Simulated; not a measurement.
Geometry relaxation of B$_{2}$Si$_{2}$PNH$_{10}$ (part 1 of 4)

B$_{2}$Si$_{2}$PNH$_{10}$, SMILES NB([SiH3])B[SiH2]P, computed with RKS B3LYP-D4/6-31G*.

The run did not end well. It belongs to a series of runs on one base structure; here: end point A relaxed.

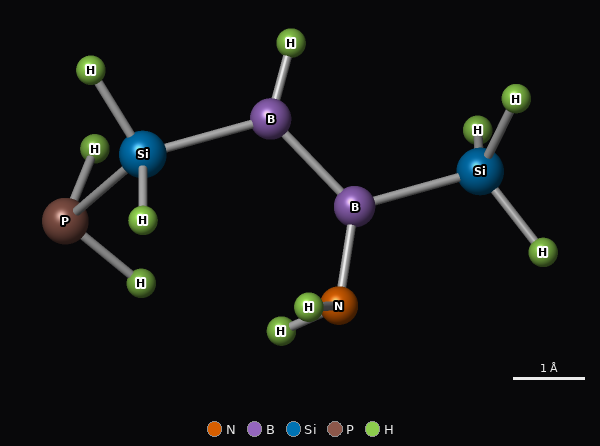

Figure 1. The structure as given in the input (ball-and-stick view, seen at a tilt).

What the run reported:

```json
{"quantity": "outcome", "value": "not converged"}
{"quantity": "hardware", "value": "2 threads of Arm Neoverse V2, 24 GiB of memory available, shared host"}
{"quantity": "wall time", "value": "2.9 min (CPU time 5.6 min)"}
{"quantity": "peak memory", "value": "0.33 GiB"}
```

What went wrong:

The run did not converge: “geometry relaxation did not converge after 40 steps: max|allowed force component| = 1.84e-2 eV/Å (threshold 1.5e-2). Raise `relax.max_steps` over both its present limit and 40, loosen `relax.f_tol`, or start from a geometry closer to equilibrium …” Its last values aren't those of a finished run.

The input:
```yaml
crystal:
  periodic: [false, false, false]
  atoms:
    - { symbol: "N", position_ang: [-1.4197, -0.8178, 0.9047] }
    - { symbol: B, position_ang: [-0.0772, -0.9822, 0.3161] }
    - { symbol: Si, position_ang: [0.5353, -2.7811, -0.0047] }
    - { symbol: B, position_ang: [1.0212, 0.3138, 0.0179] }
    - { symbol: Si, position_ang: [0.3931, 2.1349, 0.2945] }
    - { symbol: P, position_ang: [-0.919, 2.8291, -1.3369] }
    - { symbol: H, position_ang: [-1.3406, -0.227, 1.7831] }
    - { symbol: H, position_ang: [-1.9675, -0.1651, 0.2146] }
    - { symbol: H, position_ang: [0.9041, -2.9275, -1.3718] }
    - { symbol: H, position_ang: [-0.4755, -3.7446, 0.4074] }
    - { symbol: H, position_ang: [1.7593, -3.0172, 0.8448] }
    - { symbol: H, position_ang: [2.0882, 0.0968, -0.2625] }
    - { symbol: H, position_ang: [1.5358, 3.0265, 0.322] }
    - { symbol: H, position_ang: [-0.3396, 2.2636, 1.6152] }
    - { symbol: H, position_ang: [-0.0101, 2.3387, -2.3667] }
    - { symbol: H, position_ang: [-1.7107, 1.6365, -1.3333] }
basis:
  gaussian: { orbitals: "6-31G*" }
hamiltonian:
  xc: b3lyp
  dispersion: d4
relax:
  f_tol: 0.015
  max_steps: 40
```

Run as:
```bash
dft run input.yaml --threads 2 --pin off --max-ram 3072MiB --backend cpu --events-out ev --progress --plain --runs-dir out
```

Output:
```
The last accepted step is kept in [file] (removed where the run ends without a failure and the disk answers)
Engine: dft, aarch64-unknown-linux-gnu
Functional definition: B3LYP
  parameter a0 = 0.2
  parameter ax = 0.72
  parameter ac = 0.81
  exchange = (1 - a0 - ax)*slater_x + ax*b88_x + a0*exact_x
  correlation = (1 - ac)*vwn_rpa_c + ac*lyp_c
1356 factors; integrals over basis functions are off by at most 5.9e-4 eV
mean field evaluation 1: about -28041.5924 eV, gradient 5.0e1 eV
mean field evaluation 2: about -28007.8608 eV, gradient 1.0e2 eV
mean field evaluation 4: about -28047.0360 eV, gradient 9.1e0 eV
mean field evaluation 8: about -28047.3019 eV, gradient 1.9e-1 eV
mean field evaluation 16: about -28047.3020 eV, gradient 1.9e-4 eV
mean field -28047.30202749 eV, -1030.7193383661 hartree, gradient 2.4e-5 eV, S^2 0.000000; 0 other end points of the search recorded, 0 dependent functions left out
the calculation of the forces begins
reference -28047.30235511 eV, -1030.7193504059 hartree; 35, 35 occupied and 87, 87 virtual orbitals, 1356 factors
relax step   1: F+E_penalty+E_count = -28047.99935708 eV  Δ(F+E_penalty+E_count) = +0.000e0 eV  max|allowed force component| = 2.004e0 eV/Å  Δτ_max = 0.0000 Å  (30 SCF iters, accepted)
these checks for a lower state are left out or cut short: starts, cluster_reference, orbital_swaps, neighbouring_geometries, increment
1356 factors; integrals over basis functions are off by at most 6.3e-4 eV
mean field -28047.86753360 eV, -1030.7401203322 hartree, gradient 2.7e-5 eV, S^2 0.000000; 0 other end points of the search recorded, 0 dependent functions left out
[... from here on the field's lines of each further geometry are left out, up to the last ...]
relax step   2: F+E_penalty+E_count = -28048.54667269 eV  Δ(F+E_penalty+E_count) = -5.473e-1 eV  max|allowed force component| = 9.278e-1 eV/Å  Δτ_max = 0.1910 Å  (32 SCF iters, accepted)
relax step   3: F+E_penalty+E_count = -28048.78871415 eV  Δ(F+E_penalty+E_count) = -2.420e-1 eV  max|allowed force component| = 1.444e0 eV/Å  Δτ_max = 0.1948 Å  (36 SCF iters, accepted)
relax step   4: F+E_penalty+E_count = -28049.05304911 eV  Δ(F+E_penalty+E_count) = -2.643e-1 eV  max|allowed force component| = 1.603e0 eV/Å  Δτ_max = 0.1972 Å  (31 SCF iters, accepted)
relax step   5: F+E_penalty+E_count = -28049.31878015 eV  Δ(F+E_penalty+E_count) = -2.657e-1 eV  max|allowed force component| = 2.032e0 eV/Å  Δτ_max = 0.1950 Å  (31 SCF iters, accepted)
relax step   6: F+E_penalty+E_count = -28049.62760259 eV  Δ(F+E_penalty+E_count) = -3.088e-1 eV  max|allowed force component| = 1.436e0 eV/Å  Δτ_max = 0.2000 Å  (31 SCF iters, accepted)
relax step   7: F+E_penalty+E_count = -28049.89406861 eV  Δ(F+E_penalty+E_count) = -2.665e-1 eV  max|allowed force component| = 1.295e0 eV/Å  Δτ_max = 0.1947 Å  (30 SCF iters, accepted)
relax step   8: F+E_penalty+E_count = -28050.07636618 eV  Δ(F+E_penalty+E_count) = -1.823e-1 eV  max|allowed force component| = 1.261e0 eV/Å  Δτ_max = 0.1948 Å  (29 SCF iters, accepted)
relax step   9: F+E_penalty+E_count = -28050.16600390 eV  Δ(F+E_penalty+E_count) = -8.964e-2 eV  max|allowed force component| = 1.006e0 eV/Å  Δτ_max = 0.2000 Å  (30 SCF iters, accepted)
relax step  10: F+E_penalty+E_count = -28050.21825572 eV  Δ(F+E_penalty+E_count) = -5.225e-2 eV  max|allowed force component| = 1.046e0 eV/Å  Δτ_max = 0.1936 Å  (29 SCF iters, accepted)
relax step  11: F+E_penalty+E_count = -28050.25324560 eV  Δ(F+E_penalty+E_count) = -3.499e-2 eV  max|allowed force component| = 6.468e-1 eV/Å  Δτ_max = 0.1999 Å  (29 SCF iters, accepted)
relax step  12: F+E_penalty+E_count = -28050.26843472 eV  Δ(F+E_penalty+E_count) = -1.519e-2 eV  max|allowed force component| = 1.977e-1 eV/Å  Δτ_max = 0.0899 Å  (30 SCF iters, accepted)
relax step  13: F+E_penalty+E_count = -28050.28295502 eV  Δ(F+E_penalty+E_count) = -1.452e-2 eV  max|allowed force component| = 9.622e-2 eV/Å  Δτ_max = 0.2000 Å  (29 SCF iters, accepted)
relax step  14: F+E_penalty+E_count = -28050.28593514 eV  Δ(F+E_penalty+E_count) = -2.980e-3 eV  max|allowed force component| = 6.627e-2 eV/Å  Δτ_max = 0.0308 Å  (30 SCF iters, accepted)
relax step  15: F+E_penalty+E_count = -28050.28944316 eV  Δ(F+E_penalty+E_count) = -3.508e-3 eV  max|allowed force component| = 1.096e-1 eV/Å  Δτ_max = 0.0679 Å  (30 SCF iters, accepted)
relax step  16: F+E_penalty+E_count = -28050.29266057 eV  Δ(F+E_penalty+E_count) = -3.217e-3 eV  max|allowed force component| = 7.277e-2 eV/Å  Δτ_max = 0.0598 Å  (29 SCF iters, accepted)
relax step  17: F+E_penalty+E_count = -28050.29858320 eV  Δ(F+E_penalty+E_count) = -5.923e-3 eV  max|allowed force component| = 1.775e-1 eV/Å  Δτ_max = 0.1895 Å  (29 SCF iters, accepted)
relax step  18: F+E_penalty+E_count = -28050.30664608 eV  Δ(F+E_penalty+E_count) = -8.063e-3 eV  max|allowed force component| = 2.161e-1 eV/Å  Δτ_max = 0.0778 Å  (29 SCF iters, accepted)
relax step  19: F+E_penalty+E_count = -28050.32332829 eV  Δ(F+E_penalty+E_count) = -1.668e-2 eV  max|allowed force component| = 2.848e-1 eV/Å  Δτ_max = 0.1951 Å  (29 SCF iters, accepted)
relax step  20: F+E_penalty+E_count = -28050.34050292 eV  Δ(F+E_penalty+E_count) = -1.717e-2 eV  max|allowed force component| = 5.049e-1 eV/Å  Δτ_max = 0.1950 Å  (29 SCF iters, accepted)
relax step  21: F+E_penalty+E_count = -28050.38199020 eV  Δ(F+E_penalty+E_count) = -4.149e-2 eV  max|allowed force component| = 3.582e-1 eV/Å  Δτ_max = 0.2000 Å  (28 SCF iters, accepted)
relax step  22: F+E_penalty+E_count = -28050.41163503 eV  Δ(F+E_penalty+E_count) = -2.964e-2 eV  max|allowed force component| = 3.257e-1 eV/Å  Δτ_max = 0.1934 Å  (29 SCF iters, accepted)
relax step  23: F+E_penalty+E_count = -28050.44534268 eV  Δ(F+E_penalty+E_count) = -3.371e-2 eV  max|allowed force component| = 2.361e-1 eV/Å  Δτ_max = 0.1951 Å  (28 SCF iters, accepted)
relax step  24: F+E_penalty+E_count = -28050.47038461 eV  Δ(F+E_penalty+E_count) = -2.504e-2 eV  max|allowed force component| = 2.858e-1 eV/Å  Δτ_max = 0.1951 Å  (28 SCF iters, accepted)
relax step  25: F+E_penalty+E_count = -28050.49036000 eV  Δ(F+E_penalty+E_count) = -1.998e-2 eV  max|allowed force component| = 3.574e-1 eV/Å  Δτ_max = 0.1548 Å  (28 SCF iters, accepted)
relax step  26: F+E_penalty+E_count = -28050.49363531 eV  Δ(F+E_penalty+E_count) = -3.275e-3 eV  max|allowed force component| = 5.895e-1 eV/Å  Δτ_max = 0.1906 Å  (29 SCF iters, accepted)
relax step  27: F+E_penalty+E_count = -28050.49520827 eV  Δ(F+E_penalty+E_count) = -1.573e-3 eV  max|allowed force component| = 4.148e-1 eV/Å  Δτ_max = 0.2000 Å  (29 SCF iters, accepted)
relax step  28: F+E_penalty+E_count = -28050.51629250 eV  Δ(F+E_penalty+E_count) = -2.108e-2 eV  max|allowed force component| = 2.507e-1 eV/Å  Δτ_max = 0.1997 Å  (29 SCF iters, accepted)
relax step  29: F+E_penalty+E_count = -28050.49630229 eV  Δ(F+E_penalty+E_count) = +1.999e-2 eV  max|allowed force component| = 3.136e-1 eV/Å  Δτ_max = 0.1996 Å  (28 SCF iters, rejected (line search))
relax step  30: F+E_penalty+E_count = -28050.54403364 eV  Δ(F+E_penalty+E_count) = -2.774e-2 eV  max|allowed force component| = 6.224e-2 eV/Å  Δτ_max = 0.0951 Å  (29 SCF iters, accepted)
relax step  31: F+E_penalty+E_count = -28050.54597788 eV  Δ(F+E_penalty+E_count) = -1.944e-3 eV  max|allowed force component| = 6.270e-2 eV/Å  Δτ_max = 0.0754 Å  (29 SCF iters, accepted)
relax step  32: F+E_penalty+E_count = -28050.54710448 eV  Δ(F+E_penalty+E_count) = -1.127e-3 eV  max|allowed force component| = 5.648e-2 eV/Å  Δτ_max = 0.0291 Å  (30 SCF iters, accepted)
relax step  33: F+E_penalty+E_count = -28050.54763336 eV  Δ(F+E_penalty+E_count) = -5.289e-4 eV  max|allowed force component| = 3.939e-2 eV/Å  Δτ_max = 0.0304 Å  (30 SCF iters, accepted)
relax step  34: F+E_penalty+E_count = -28050.54819259 eV  Δ(F+E_penalty+E_count) = -5.592e-4 eV  max|allowed force component| = 4.125e-2 eV/Å  Δτ_max = 0.0108 Å  (24 SCF iters, accepted)
relax step  35: F+E_penalty+E_count = -28050.54854783 eV  Δ(F+E_penalty+E_count) = -3.552e-4 eV  max|allowed force component| = 3.039e-2 eV/Å  Δτ_max = 0.0143 Å  (24 SCF iters, accepted)
relax step  36: F+E_penalty+E_count = -28050.54896041 eV  Δ(F+E_penalty+E_count) = -4.126e-4 eV  max|allowed force component| = 1.464e-2 eV/Å  Δτ_max = 0.0319 Å  (24 SCF iters, accepted)
relax step  37: F+E_penalty+E_count = -28050.54920773 eV  Δ(F+E_penalty+E_count) = -2.473e-4 eV  max|allowed force component| = 2.397e-2 eV/Å  Δτ_max = 0.0269 Å  (24 SCF iters, accepted)
relax step  38: F+E_penalty+E_count = -28050.54945533 eV  Δ(F+E_penalty+E_count) = -2.476e-4 eV  max|allowed force component| = 3.757e-2 eV/Å  Δτ_max = 0.0307 Å  (24 SCF iters, accepted)
the calculation of the forces begins
reference -28049.85769329 eV, -1030.8132573522 hartree; 35, 35 occupied and 87, 87 virtual orbitals, 1356 factors
relax step  39: F+E_penalty+E_count = -28050.54966351 eV  Δ(F+E_penalty+E_count) = -2.082e-4 eV  max|allowed force component| = 3.470e-2 eV/Å  Δτ_max = 0.0322 Å  (24 SCF iters, accepted)
these checks for a lower state are left out or cut short: starts, cluster_reference, orbital_swaps, neighbouring_geometries, increment
1356 factors; integrals over basis functions are off by at most 6.7e-4 eV
mean field -28049.85811184 eV, -1030.8132727334 hartree, gradient 9.8e-6 eV, S^2 0.000000; 0 other end points of the search recorded, 0 dependent functions left out
the calculation of the forces begins
reference -28049.85844446 eV, -1030.8132849569 hartree; 35, 35 occupied and 87, 87 virtual orbitals, 1356 factors
relax step  40: F+E_penalty+E_count = -28050.54981450 eV  Δ(F+E_penalty+E_count) = -1.510e-4 eV  max|allowed force component| = 1.843e-2 eV/Å  Δτ_max = 0.0393 Å  (29 SCF iters, accepted)
```

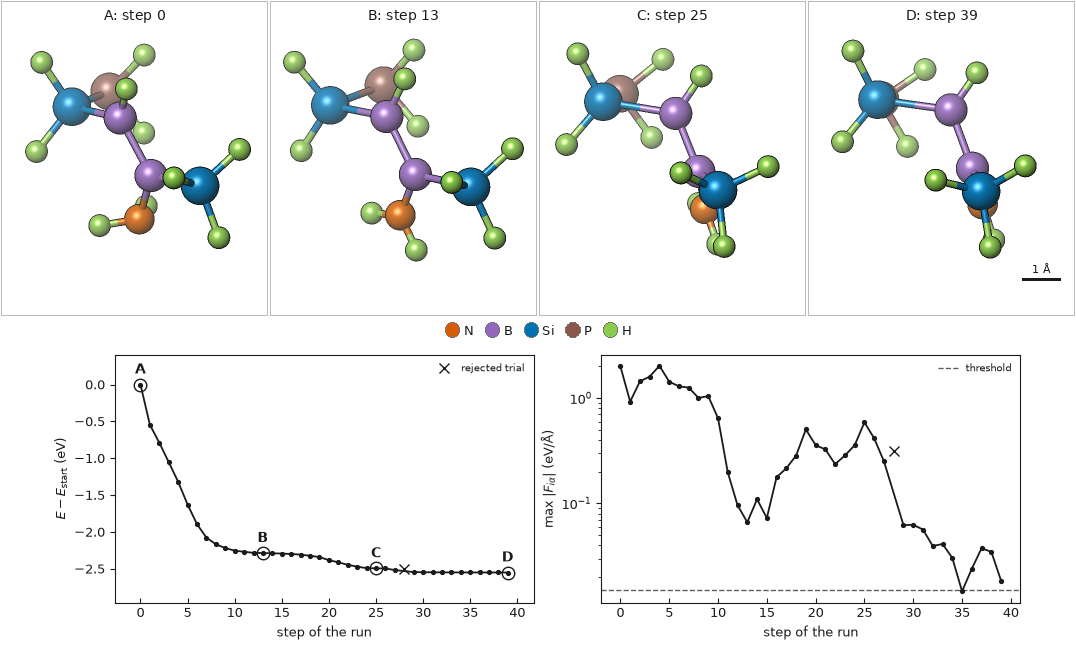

Figure 2. Frames of the relaxation (ball-and-stick view, seen at a tilt) above the curves, on which the letters mark them (the first geometry is step 0 here and step 1 in the log).

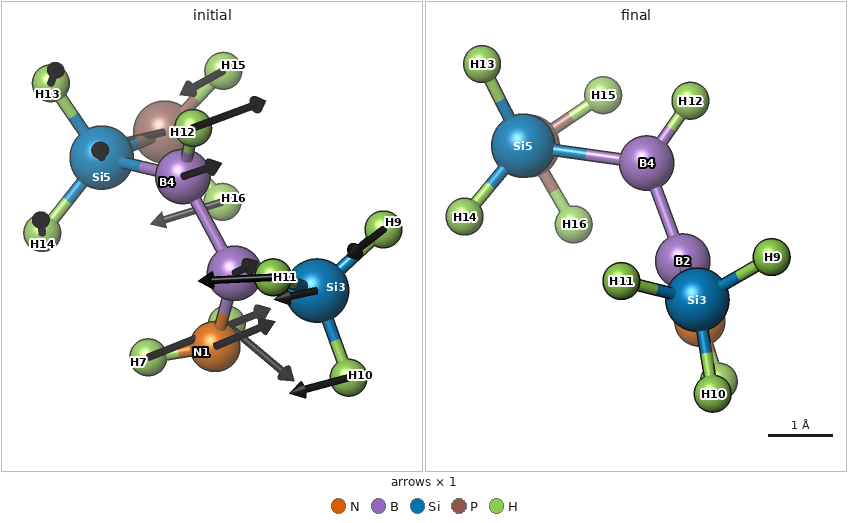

Figure 3. Before (left) and after (right) the relaxation, at one scale (ball-and-stick view, seen at a tilt). The black arrows give the displacements, at true length. The relaxation stopped without meeting its thresholds, so the last structure isn't shown to be converged. After 39 geometry steps the energy has fallen by 2.550 eV. Largest force component: 2 eV/Å at the start, 0.018 eV/Å at the end. The line search rejected the trial step at point 28 (counted from 0) and went back. The atom that moves furthest after the best rigid fit is H7 (2.56 Å). By element the largest moves are H 2.56 Å, N 1.15 Å, P 1.00 Å, B 0.80 Å, Si 0.72 Å. Distances before and after: B2–Si3 1.927 → 2.048 Å, Si5–P6 2.206 → 2.305 Å, N1–H8 1.097 → 1.012 Å, N1–B2 1.475 → 1.398 Å. Among the angles that change: B2–N1–H8 105.7° → 124.1°, B2–N1–H7 108.9° → 123.2°, B4–Si5–P6 112.4° → 98.6°. (Atoms are counted from 1 in the order of the input.)
